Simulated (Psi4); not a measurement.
# HF-D4/6-31+G(d) (Cartesian functions) run of [S2]2− ([S2]2-)

Aim: the electrostatic solvation energy at fixed shape (ddCOSMO, dimethylsulfoxide) of [S2]2− ([S2]2-) at HF-D4/6-31+G* (Cartesian functions), from 2 runs. 

The results are computed with Psi4 1.11.

6 further runs of the same task are left out: 3 that didn't finish, 3 set aside as unsound or not needed.

## (1) The structure to begin with

[S2]2−: 2 atoms, total charge -2, spin state singlet. The coordinates come from a GFN2-xTB (4 decimals) relaxation.

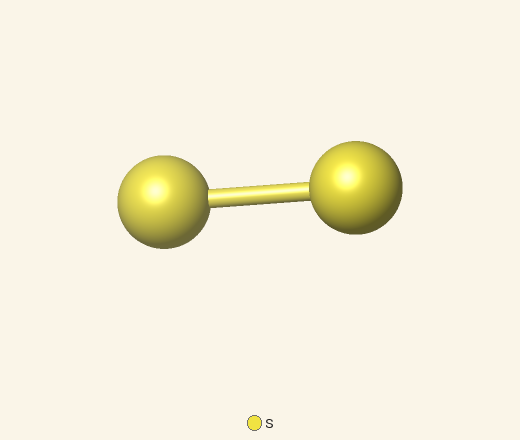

The structure, seen from a chosen angle (sulfur yellow).

## (2) The energy at HF-D4/6-31+G(d) (Cartesian functions)

File s2.sdf:

```

     RDKit          3D

  2  1  0  0  0  0  0  0  0  0999 V2000
    0.7013   -0.5957   -0.4444 S   0  0  0  0  0  0  0  0  0  0  0  0
   -0.7013    0.5957    0.4444 S   0  0  0  0  0  0  0  0  0  0  0  0
  2  1  1  0
M  CHG  2   1  -1   2  -1
M  END
$$$$
```

File run.py:

```python
import psi4
from rdkit import Chem

psi4.set_memory(1600000000)
psi4.set_num_threads(1)
psi4.core.set_output_file('s2.out', False)

rd = Chem.SDMolSupplier('s2.sdf', removeHs=False, sanitize=False)[0]
xyz = rd.GetConformer().GetPositions()
atoms = '\n'.join(f'{a.GetSymbol()} {x:.4f} {y:.4f} {z:.4f}' for a, (x, y, z) in zip(rd.GetAtoms(), xyz))
m = psi4.geometry('-2 1\n' + atoms + '\nsymmetry c1')

psi4.set_options({
    'basis': '6-31+G*',
    'scf_type': 'pk',
})

energy_value, wavefunction = psi4.energy("hf-d4", return_wfn=True)
print('E =', round(energy_value, 9))
```

The run is started by

```
python run.py
```

s2.out:

```text
=> Loading Basis Set <=

    Name: 6-31+G*
    Role: ORBITAL
    Keyword: BASIS

   => HF-D4(BJ,EEQ)ATM: Empirical Dispersion <=

        a1 =       0.449592
        a2 =       3.357436
       alp =      16.000000
        s6 =       1.000000
        s8 =       1.616798
        s9 =       1.000000
        ga =       3.000000
        gc =       2.000000
        wf =       6.000000

         ---------------------------------------------------------
                                   SCF
                              RHF Reference
                        1 Threads,   1525 MiB Core
         ---------------------------------------------------------

  ==> Geometry <==

    Molecular point group: c1
    Full point group: D_inf_h

    Geometry (in Angstrom), charge = -2, multiplicity = 1:

       Center              X                  Y                   Z               Mass
    ------------   -----------------  -----------------  -----------------  -----------------
         S            1.021847121638    -0.000000000000     0.000000000000    31.972071174400
         S           -1.021847121638     0.000000000000    -0.000000000000    31.972071174400

  Running in c1 symmetry.

  Rotational constants: A = ************  B =      0.25248  C =      0.25248 [cm^-1]
  Rotational constants: A = ************  B =   7569.10589  C =   7569.10589 [MHz]
  Nuclear repulsion =   66.286513443594501

  Charge       = -2
  Multiplicity = 1
  Electrons    = 34
  Nalpha       = 17
  Nbeta        = 17

  ==> Algorithm <==

  SCF Algorithm Type is PK.
  DIIS enabled.
  MOM disabled.
  Fractional occupation disabled.
  Guess Type is SAD.
  Energy threshold   = 1.00e-06
  Density threshold  = 1.00e-06
  Integral threshold = 1.00e-12

  ==> Primary Basis <==

  Basis Set: 6-31+G*
    Blend: 6-31+G*
    Number of shells: 20
    Number of basis functions: 46
    Number of Cartesian functions: 46
    Spherical Harmonics?: false
    Max angular momentum: 2

  ==> Integral Setup <==

  Using in-core PK algorithm.
   Calculation information:
      Number of atoms:                   2
      Number of AO shells:              20
      Number of primitives:             58
      Number of atomic orbitals:        46
      Number of basis functions:        46

      Integral cutoff                 1.00e-12
      Number of threads:                 1

  Performing in-core PK
  Using 1169642 doubles for integral storage.
  We computed 21132 shell quartets total.
  Whereas there are 22155 unique shell quartets.

  ==> DiskJK: Disk-Based J/K Matrices <==

    J tasked:                  Yes
    K tasked:                  Yes
    wK tasked:                  No
    Memory [MiB]:             1144
    Schwarz Cutoff:          1E-12

  Minimum eigenvalue in the overlap matrix is 1.6979143003E-03.
  Reciprocal condition number of the overlap matrix is 3.0108304002E-04.
    Using symmetric orthogonalization.

  ==> Pre-Iterations <==

  SCF Guess: Superposition of Atomic Densities via on-the-fly atomic UHF (no occupation information).

   -------------------------
    Irrep   Nso     Nmo
   -------------------------
     A         46      46
   -------------------------
    Total      46      46
   -------------------------

  ==> Iterations <==

                        Total Energy        Delta E     RMS |[F,P]|

   @RHF iter SAD:  -794.39638373844105   -7.94396e+02   0.00000e+00
   @RHF iter   1:  -794.75455401775412   -3.58170e-01   7.72011e-03 ADIIS/DIIS
   @RHF iter   2:  -794.85925222483047   -1.04698e-01   4.80833e-03 ADIIS/DIIS
   @RHF iter   3:  -794.89051212856157   -3.12599e-02   5.05260e-04 ADIIS/DIIS
   @RHF iter   4:  -794.89119507412431   -6.82946e-04   1.87678e-04 ADIIS/DIIS
   @RHF iter   5:  -794.89130691827040   -1.11844e-04   2.59768e-05 DIIS
   @RHF iter   6:  -794.89130979947538   -2.88120e-06   5.32162e-06 DIIS
   @RHF iter   7:  -794.89130990617127   -1.06696e-07   7.93588e-07 DIIS
  Energy and wave function converged.

  ==> Post-Iterations <==

    Orbital Energies [Eh]
    ---------------------

    Doubly Occupied:

       1A    -91.508809     2A    -91.508805     3A     -8.516627
       4A     -8.516459     5A     -6.200322     6A     -6.199933
       7A     -6.196863     8A     -6.196863     9A     -6.196842
      10A     -6.196842    11A     -0.564558    12A     -0.348655
      13A     -0.030630    14A     -0.005926    15A     -0.005926
      16A      0.126873    17A      0.126873

    Virtual:

      18A      0.348338    19A      0.381146    20A      0.416158
      21A      0.416158    22A      0.433463    23A      0.433463
      24A      0.451183    25A      0.500529    26A      0.579139
      27A      0.999665    28A      1.048684    29A      1.080568
      30A      1.087965    31A      1.087965    32A      1.100899
      33A      1.100899    34A      1.177282    35A      1.344684
      36A      1.344684    37A      1.469745    38A      1.469745
      39A      1.491535    40A      1.513748    41A      1.513748
      42A      1.667324    43A      1.667324    44A      1.995557
      45A      4.680608    46A      4.814124

    Final Occupation by Irrep:
              A
    DOCC [    17 ]
    NA   [    17 ]
    NB   [    17 ]

  @RHF Final Energy:  -794.89130990617127

   => Energetics <=

    Nuclear Repulsion Energy =             66.2865134435945009
    One-Electron Energy =               -1246.4606094004648185
    Two-Electron Energy =                 385.2897459347965423
    Total Energy =                       -794.8913099061712728

Computation Completed

Properties will be evaluated at   0.000000,   0.000000,   0.000000 [a0]

Properties computed using the SCF density matrix

 Multipole Moments:

 ------------------------------------------------------------------------------------
     Multipole            Electronic (a.u.)      Nuclear  (a.u.)        Total (a.u.)
 ------------------------------------------------------------------------------------

 L = 1.  Multiply by 2.5417464519 to convert [e a0] to [Debye]
 Dipole X            :         -0.0000000            0.0000000           -0.0000000
 Dipole Y            :          0.0000000            0.0000000            0.0000000
 Dipole Z            :          0.0000000            0.0000000            0.0000000
 Magnitude           :                                                    0.0000000

 ------------------------------------------------------------------------------------

	total time  =          2 seconds =       0.03 minutes
```

The script printed:

```text
E = -794.891309906
```

Run time: 3.6 s. Hardware: 1 thread of Intel Xeon Platinum 8488C (Sapphire Rapids), shared host; peak memory 0.23 GiB.

## (3) A single-point energy at HF-D4/6-31+G(d) (Cartesian functions, ddCOSMO dimethylsulfoxide)

File calc.inp:

```
memory 1.6 GB

molecule {
  -2 1
  S
  S 1 2.043631
  symmetry c1
}

set basis 6-31+G*
set scf_type pk
set ddx true
set ddx_model cosmo
set ddx_solvent dimethylsulfoxide
set ddx_radii_set uff

energy('hf-d4')
```

The run is started by

```
psi4 -i calc.inp -o calc.out -n 1
```

calc.out:

```text
Psi4 1.11 release

  PCM or DDX continuum solvation does not make use of molecular symmetry: further calculations in C1 point group.

   => Loading Basis Set <=

    Name: 6-31+G*
    Role: ORBITAL
    Keyword: BASIS

   => HF-D4(BJ,EEQ)ATM: Empirical Dispersion <=

        a1 =       0.449592
        a2 =       3.357436
       alp =      16.000000
        s6 =       1.000000
        s8 =       1.616798
        s9 =       1.000000
        ga =       3.000000
        gc =       2.000000
        wf =       6.000000

         ---------------------------------------------------------
                                   SCF
                              RHF Reference
                        1 Threads,   1525 MiB Core
         ---------------------------------------------------------

  ==> Geometry <==

    Molecular point group: c1
    Full point group: D_inf_h

    Geometry (in Angstrom), charge = -2, multiplicity = 1:

       Center              X                  Y                   Z               Mass
    ------------   -----------------  -----------------  -----------------  -----------------
         S            0.000000000000     0.000000000000    -1.021815500000    31.972071174400
         S            0.000000000000     0.000000000000     1.021815500000    31.972071174400

  Running in c1 symmetry.

  Rotational constants: A = ************  B =      0.25249  C =      0.25249 [cm^-1]
  Rotational constants: A = ************  B =   7569.57437  C =   7569.57437 [MHz]
  Nuclear repulsion =   66.288564780784782

  Charge       = -2
  Multiplicity = 1
  Electrons    = 34
  Nalpha       = 17
  Nbeta        = 17

  ==> Algorithm <==

  SCF Algorithm Type is PK.
  DIIS enabled.
  MOM disabled.
  Fractional occupation disabled.
  Guess Type is SAD.
  Energy threshold   = 1.00e-06
  Density threshold  = 1.00e-06
  Integral threshold = 1.00e-12

  ==> Primary Basis <==

  Basis Set: 6-31+G*
    Blend: 6-31+G*
    Number of shells: 20
    Number of basis functions: 46
    Number of Cartesian functions: 46
    Spherical Harmonics?: false
    Max angular momentum: 2

  +----------------------------------------------------------------+
  |                                                                |
  |                        888      888 Y8b    d8Y                 |
  |                        888      888  Y8b  d8Y                  |
  |                        888      888   Y8888Y                   |
  |                    .d88888  .d88888    Y88Y                    |
  |                   d88  888 d88  888    d88b                    |
  |                   888  888 888  888   d8888b                   |
  |                   Y88b 888 Y88b 888  d8Y  Y8b                  |
  |                     Y88888   Y88888 d8Y    Y8b                 |
  |                                                                |
  |                              |
  |                         Version: 0.7.0                         |
  |                                                                |
  +----------------------------------------------------------------+
    enable_fmm              = True
    eta                     = 0.1
    fmm_local_lmax          = 6
    fmm_multipole_lmax      = 9
    incore                  = False
    jacobi_n_diis           = 20
    lmax                    = 9
    logfile                 =
    maxiter                 = 100
    n_lebedev               = 302
    n_proc                  = 1
    shift                   = -1.0
    solvent_kappa           = 0.0
    solvent_epsilon         = 46.826
    solvent_epsilon_optical = 2.179
    tol                     = 1e-08

    DDX numerical integration setup:

    dft_block_scheme     = ATOMIC
    dft_nuclear_scheme   = BECKE
    dft_pruning_scheme   = ROBUST
    dft_radial_points    = 35
    dft_radial_scheme    = BECKE
    dft_spherical_points = 110

    Cavity sphere setup (in Angstrom):

    Charge       X            Y            Z          Radius
    ------   ----------   ----------   ----------   ----------
     16.00     0.000000     0.000000    -1.021815     2.219250
     16.00     0.000000     0.000000     1.021816     2.219250

    Cavity sphere setup (in Bohr):

    Charge       X            Y            Z          Radius
    ------   ----------   ----------   ----------   ----------
     16.00     0.000000     0.000000    -1.930951     4.193775
     16.00     0.000000     0.000000     1.930951     4.193775

  ==> Integral Setup <==

  Using in-core PK algorithm.
   Calculation information:
      Number of atoms:                   2
      Number of AO shells:              20
      Number of primitives:             58
      Number of atomic orbitals:        46
      Number of basis functions:        46

      Integral cutoff                 1.00e-12
      Number of threads:                 1

  Performing in-core PK
  Using 1169642 doubles for integral storage.
  We computed 21132 shell quartets total.
  Whereas there are 22155 unique shell quartets.

  ==> DiskJK: Disk-Based J/K Matrices <==

    J tasked:                  Yes
    K tasked:                  Yes
    wK tasked:                  No
    Memory [MiB]:             1144
    Schwarz Cutoff:          1E-12

  Minimum eigenvalue in the overlap matrix is 1.6976396574E-03.
  Reciprocal condition number of the overlap matrix is 3.0103050648E-04.
    Using symmetric orthogonalization.

  ==> Pre-Iterations <==

  SCF Guess: Superposition of Atomic Densities via on-the-fly atomic UHF (no occupation information).

   -------------------------
    Irrep   Nso     Nmo
   -------------------------
     A         46      46
   -------------------------
    Total      46      46
   -------------------------

  ==> Iterations <==

                        Total Energy        Delta E     RMS |[F,P]|

   @RHF iter SAD:  -794.39646072006838   -7.94396e+02   0.00000e+00
   @RHF iter   1:  -795.14582404875273   -7.49363e-01   7.57470e-03 ADIIS/DIIS
   @RHF iter   2:  -795.24600951228194   -1.00185e-01   3.73819e-03 ADIIS/DIIS
   @RHF iter   3:  -795.26364597542806   -1.76365e-02   4.49823e-04 ADIIS/DIIS
   @RHF iter   4:  -795.26421092978421   -5.64954e-04   1.62826e-04 ADIIS/DIIS
   @RHF iter   5:  -795.26430645272751   -9.55229e-05   2.33934e-05 DIIS
   @RHF iter   6:  -795.26430881594035   -2.36321e-06   3.53894e-06 DIIS
   @RHF iter   7:  -795.26430886458104   -4.86407e-08   4.14505e-07 DIIS
  Energy and wave function converged.

  ==> Post-Iterations <==

    Orbital Energies [Eh]
    ---------------------

    Doubly Occupied:

       1A    -91.867223     2A    -91.867219     3A     -8.875223
       4A     -8.875056     5A     -6.559062     6A     -6.558674
       7A     -6.555491     8A     -6.555491     9A     -6.555472
      10A     -6.555472    11A     -0.928197    12A     -0.711632
      13A     -0.390371    14A     -0.373994    15A     -0.373994
      16A     -0.239807    17A     -0.239807

    Virtual:

      18A      0.052365    19A      0.061794    20A      0.076192
      21A      0.076192    22A      0.102107    23A      0.102107
      24A      0.111313    25A      0.159056    26A      0.227614
      27A      0.647890    28A      0.686421    29A      0.723655
      30A      0.723655    31A      0.730383    32A      0.737069
      33A      0.737069    34A      0.810880    35A      0.983472
      36A      0.983472    37A      1.105611    38A      1.109278
      39A      1.131036    40A      1.149276    41A      1.153032
      42A      1.305930    43A      1.305930    44A      1.635259
      45A      4.318348    46A      4.452406

    Final Occupation by Irrep:
              A
    DOCC [    17 ]
    NA   [    17 ]
    NB   [    17 ]

  @RHF Final Energy:  -795.26430886458104

   => Energetics <=

    Nuclear Repulsion Energy =             66.2885647807847818
    One-Electron Energy =               -1247.2632494717413465
    Two-Electron Energy =                 386.0937858423272360
    DD Solvation Energy =                 -0.3764500960411307
    Total Energy =                       -795.2643088645810394

Computation Completed

Properties will be evaluated at   0.000000,   0.000000,   0.000000 [a0]

Properties computed using the SCF density matrix

 Multipole Moments:

 ------------------------------------------------------------------------------------
     Multipole            Electronic (a.u.)      Nuclear  (a.u.)        Total (a.u.)
 ------------------------------------------------------------------------------------

 L = 1.  Multiply by 2.5417464519 to convert [e a0] to [Debye]
 Dipole X            :         -0.0000000            0.0000000           -0.0000000
 Dipole Y            :          0.0000000            0.0000000            0.0000000
 Dipole Z            :         -0.0000000            0.0000000           -0.0000000
 Magnitude           :                                                    0.0000000

 ------------------------------------------------------------------------------------

	total time  =          3 seconds =       0.05 minutes

    Psi4 run time: 0:00:03.31
```

It took 4.5 s on 1 thread of Intel Xeon Platinum 8488C (Sapphire Rapids), shared host; peak memory 0.21 GiB.

## (4) Outcome

At HF-D4/6-31+G* (Cartesian functions):

| quantity | value |
| --- | --- |
| gas phase: total energy | -794.89131 Eh |
| gas phase: HOMO energy | 3.45 eV |
| gas phase: LUMO energy | 9.48 eV |
| gas phase: HOMO–LUMO gap (to an unbound level, set by the basis) | 6.03 eV |
| gas phase: dispersion energy | -18.27 kJ/mol |
| ddCOSMO, dimethylsulfoxide: total energy | -795.26431 Eh |
| ddCOSMO, dimethylsulfoxide: HOMO energy | -6.53 eV |
| ddCOSMO, dimethylsulfoxide: LUMO energy | 1.42 eV |
| ddCOSMO, dimethylsulfoxide: HOMO–LUMO gap (to an unbound level, set by the basis) | 7.95 eV |
| ddCOSMO, dimethylsulfoxide: dispersion energy | -18.27 kJ/mol |
| ddCOSMO, dimethylsulfoxide: solvent term in the energy | -988.4 kJ/mol |
| energy change from gas to solvent at fixed shape | -10.150 eV |

What this shows: The solvent model (ddCOSMO, dimethylsulfoxide) lowers the energy by 10.15 eV (−979 kJ/mol) at the same shape. It holds the electrostatic part alone, without cavity or dispersion terms. The HOMO (gas phase) lies at positive energy, 3.45 eV: the electron is unbound at this level or held by a compact basis; values depend on the basis.
